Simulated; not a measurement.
SnH5SCl: several calculations on one system

### Relaxation

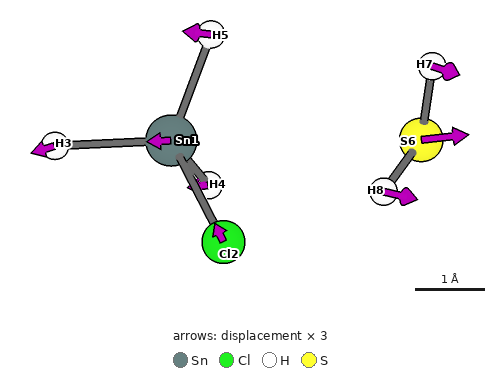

A relaxation of SnH5SCl. The starting structure is drawn; purple arrows show the displacements, 3 times their true length. The two geometries are superimposed by the best rigid fit.

The picture is a ball-and-stick view, seen from a free direction.

The run was meant to prepare an end point of a later path (reaction) calculation, from a guessed geometry; whether the relaxed structure still is that end point isn't judged here.

All numbers below come from RKS BHLYP/def2-SVP.

The input:
```yaml
crystal:
  periodic: [false, false, false]
  atoms:
    - { symbol: Sn, position_ang: [0.269488, 0.056543, -0.119204] }
    - { symbol: Cl, position_ang: [0.234985, -0.117529, 2.274413] }
    - { symbol: H, position_ang: [1.932014, -0.013745, -0.487897] }
    - { symbol: H, position_ang: [-0.401454, 1.562463, -0.502065] }
    - { symbol: H, position_ang: [-0.553755, -1.293595, -0.727558] }
    - { symbol: S, position_ang: [-3.21595, 0.146135, 0.943641] }
    - { symbol: H, position_ang: [-3.448935, -1.167789, 0.802145] }
    - { symbol: H, position_ang: [-2.316093, -0.045283, 1.964224] }
basis:
  gaussian: { orbitals: def2-SVP }
hamiltonian:
  xc: { name: BHLYP }
relax:
  f_tol: 0.03
  max_steps: 50
```

Run as
```bash
dft run input.yaml --threads 2 --pin off --max-ram 3072MiB --backend cpu --events-out ev --progress --plain --runs-dir out
```

Question: Describe the change and its energy.

Answer: The energy falls by 4.47 kJ/mol in 6 accepted moves (7 points after the start). Largest force component: 0.63 eV/Å at the start, 0.02 eV/Å at the end. The line search rejected the trial step at point 6 of the run, counted from 0. The forces were under the threshold at step 5 (counted from 0), but the run went on from there. S6 moves most after the best rigid fit: 0.24 Å. By element the largest moves are S 0.24 Å, H 0.21 Å, Sn 0.13 Å, Cl 0.11 Å. Some distances before and after: S6–H8 1.374 → 1.342 Å, Sn1–Cl2 2.400 → 2.373 Å.

Limits of the set-up: the start holds two separate molecules, 2.6 Å apart at their closest, whose relative position is a soft coordinate and is computed without a dispersion correction.

### Relaxation

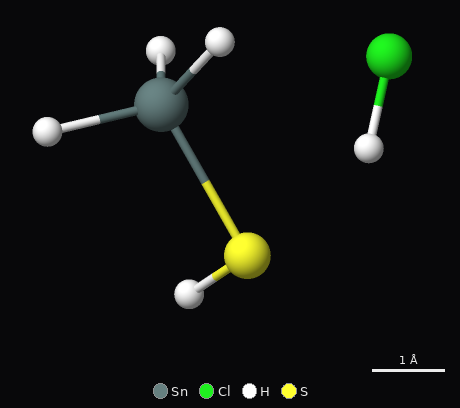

This is the input geometry for a relaxation of SnH5SCl. A ball-and-stick model, seen at a tilt.

The run was meant to prepare an end point of a later path (reaction) calculation, from a guessed geometry; whether the relaxed structure still is that end point isn't judged here.

All numbers below come from RKS BHLYP/def2-SVP.

Input
```yaml
crystal:
  periodic: [false, false, false]
  atoms:
    - { symbol: Sn, position_ang: [-0.545753, -0.099916, -0.498006] }
    - { symbol: Cl, position_ang: [0.08937, 0.78683, 2.951015] }
    - { symbol: H, position_ang: [0.594713, -1.030937, 0.356447] }
    - { symbol: H, position_ang: [-0.153466, 1.55381, -0.601843] }
    - { symbol: H, position_ang: [-0.820455, -0.781733, -2.043725] }
    - { symbol: S, position_ang: [-2.686906, -0.152617, 0.678125] }
    - { symbol: H, position_ang: [-2.838173, -1.484182, 0.595088] }
    - { symbol: H, position_ang: [-1.13903, 0.335945, 2.710599] }
basis:
  gaussian: { orbitals: def2-SVP }
hamiltonian:
  xc: { name: BHLYP }
relax:
  f_tol: 0.03
  max_steps: 50
output:
  orbitals: {}
```

Run as
```bash
dft run input.yaml --threads 2 --pin off --max-ram 3072MiB --backend cpu --events-out ev --progress --plain --runs-dir out
```

> Where does the relaxation end?

After 5 accepted moves (7 points after the start) the energy has fallen by 1.71 kcal/mol. The largest force component goes from 1.1 to 0.0071 eV/Å. The line search rejected the trial steps at points 3, 6 of the run, counted from 0. The atom that moves furthest after the best rigid fit is Cl2 (0.43 Å). Largest moves by element: Cl 0.43 Å, H 0.31 Å, Sn 0.13 Å, S 0.10 Å. Near-neighbour distances that change, for instance: Cl2–H8 1.330 → 1.293 Å, Sn1–H5 1.712 → 1.704 Å, Sn1–S6 2.443 → 2.451 Å. The run took 22 s on 2 threads of Arm Neoverse V1, on a shared host, peak memory 0.19 GiB.

Step by step:

```csv
step,"E − E(0), kcal/mol","largest force component, eV/Å",note
0,0.00,1.1118,
1,-0.54,1.1236,
2,-0.85,0.9977,
3,0.48,1.4611,rejected
4,-1.57,0.1333,
5,-1.68,0.0450,
6,-1.53,0.4781,rejected
7,-1.71,0.0071,
```

The structure at the end:

```xyz
8

Sn   -0.5334   -0.1242   -0.6275
Cl   -0.1455    0.7223    3.3096
H     0.6151   -1.0967    0.1608
H    -0.0826    1.5098   -0.6981
H    -0.9038   -0.7438   -2.1706
S    -2.5939   -0.1187    0.7000
H    -2.6507   -1.4520    0.8444
H    -1.2049    0.4306    2.6291
```

After the run, drawn alike:

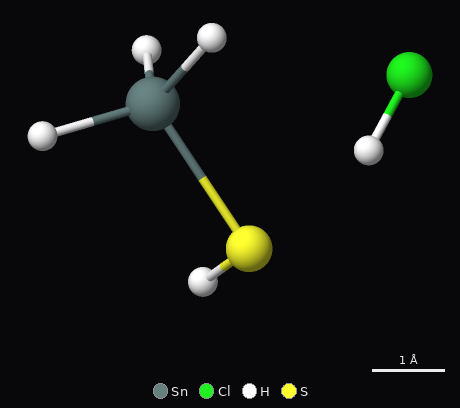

Limits of the set-up: the start holds two separate molecules, 2.6 Å apart at their closest, whose relative position is a soft coordinate and is computed without a dispersion correction.

### Path

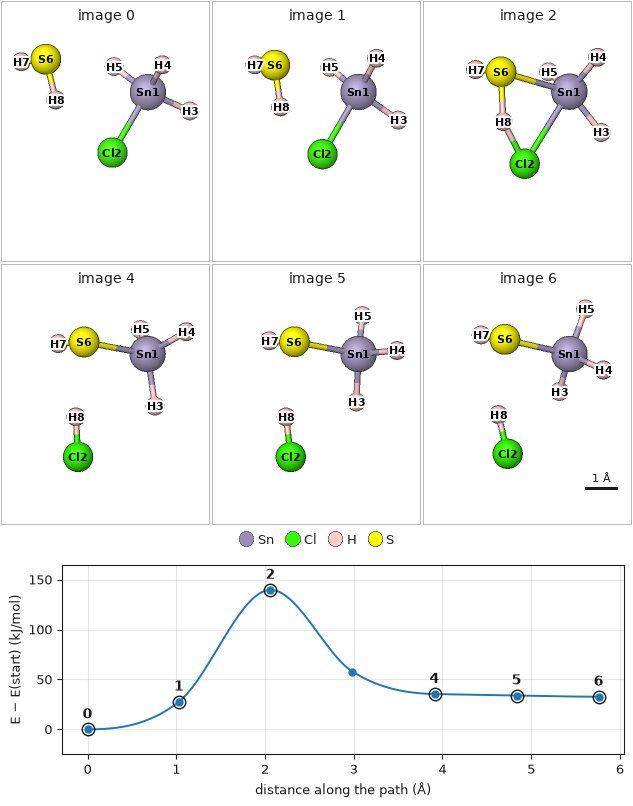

NEB run on SnH5SCl, made up at the start of SnH3Cl and H2S. Images are numbered from 0 (start) to 6 (end). A ball-and-stick model, seen at a tilt.

Computed with RKS BHLYP/def2-SVP. Run with 5 movable images; climbing image; force threshold 0.05 eV/Å; iteration limit 60; starting path through a guess of the saddle point.

Read off the barrier and say what moves.

Answer. Breaking: S6–H8 (1.34 → 1.59 at the top → 2.44 Å), Sn1–Cl2 (2.37 → 2.87 at the top → 4.05 Å). Forming: Cl2–H8 (2.77 → 1.59 at the top → 1.29 Å), Sn1–S6 (4.01 → 2.69 at the top → 2.45 Å). Forward barrier 139.7 kJ/mol, backward barrier 107.0 kJ/mol, with image 2 at the top; the reaction energy is +32.7 kJ/mol. The band converged in 18 iterations. The largest component of the band force went from 4.6 to 0.031 eV/Å. The climbing image converged on the top of the path. Its vibrational analysis gives 2 imaginary modes over 30i cm⁻¹, so it isn't confirmed as a transition state.

Limits of the set-up: the start holds two separate molecules, 2.8 Å apart at their closest, whose relative position is a soft coordinate and is computed without a dispersion correction.

Cost: 3.7 min on 2 threads of Arm Neoverse V1 (shared host), peak memory 0.19 GiB.
